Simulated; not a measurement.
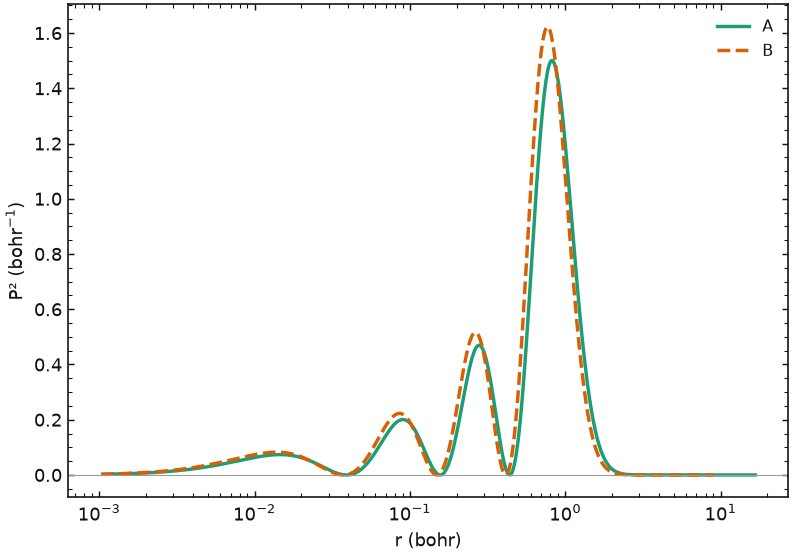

Two nuclei with the same 47 electrons, [Kr] 4d10 5s1 (high spin), were computed: Ag; In²⁺. Level of theory: scalar-relativistic Kohn-Sham, LDA (Slater exchange, VWN5 correlation), spin-polarised, spherical densities, finite nucleus. Computed with the in-house radial solver.

The plot shows P² of the 4s up orbital in both runs (large components where relativistic).

> Assign A and B.

A is Ag (⟨r⟩ = 0.911 bohr, eigenvalue −95.0 eV); B is In²⁺ (⟨r⟩ = 0.848 bohr, eigenvalue −137.7 eV). The larger nuclear charge pulls the orbital in.

Of two timed runs behind this, the shorter needed 4.1 s of wall time and the longer 6.8 s, on one thread (processor not recorded).
